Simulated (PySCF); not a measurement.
# BGeH5O2P (doublet): what the fields show

The calculation's input:

```
{"job": {"kind": "epr", "basis": "pcH-1"}, "charge": 0, "multiplicity": 2}
O     -0.951673    -1.555088    -1.884695
B     -1.429294    -1.046669    -0.914351
O     -1.871890    -0.438852     0.155419
Ge     0.369983     1.314836    -0.007966
P      1.929148    -0.220078     0.755533
H     -2.679219    -0.702152     0.590240
H      1.270124     2.621117    -0.113335
H     -0.369137     1.754440     1.309608
H      1.163554    -1.360797     0.550945
H      2.577286    -0.362104    -0.463925
```

Run with:

```sh
OMP_NUM_THREADS=1 python probes_run.py task.json out
```

Geometry: GFN2-xTB; at this geometry the atoms fall into two loosely joined parts.

Level of theory: UKS B3LYP, def2-TZVP-core on Ge, pcH-1 on B H O P, non-relativistic, mean-field spin-orbit, GIAO (PySCF 2.14.0, density-fitted response routines).

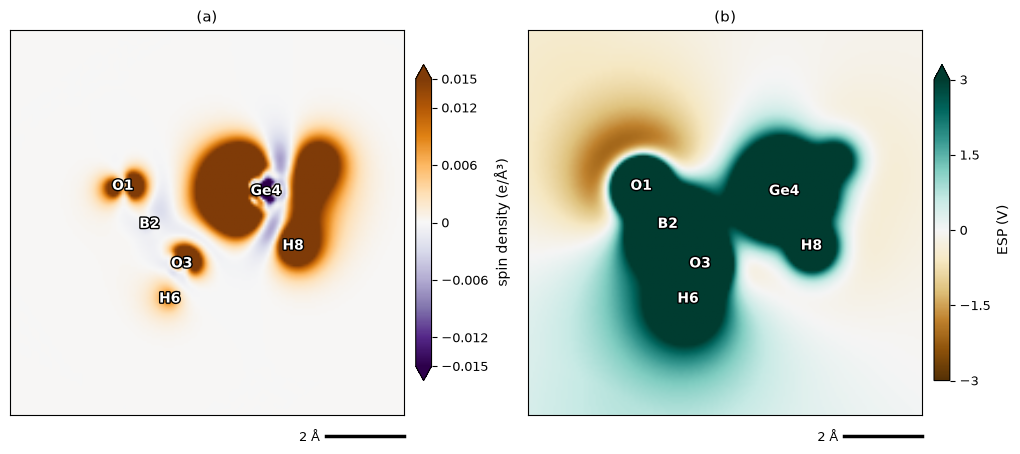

Figure 1. (a) spin density; (b) molecular electrostatic potential on the plane of atoms B2, O3 and H6.

Question: What do the fields say about this system?

Answer: The section cuts through O, B, Ge and H sites.
The unpaired spin (1 electron) lies mostly on Ge4 (about 0.6) and P5 (about 0.2), in electrons by Hirshfeld's partition.
Outside the dense part of the molecule the potential is most negative (−2.1 V) near O1.

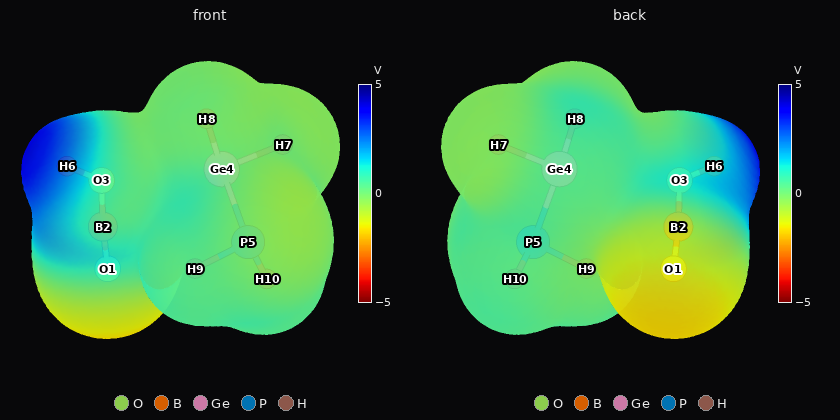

Figure 2. The molecular electrostatic potential painted on the density surface at 0.002 e/bohr³, seen from the front and from behind; red is negative and blue positive.

Question: Describe the electrostatic potential map.

Answer: The most negative region (about −1.8 V) lies over O1, the most positive (about +3.9 V) over H6. O1 is the likeliest acceptor of a hydrogen bond.

Time and hardware: the PySCF run behind this (10 atoms in its input) needed 85 s (wall time) on one thread of Arm Neoverse V2, with a peak memory of 0.95 GiB. The host was shared with other jobs.
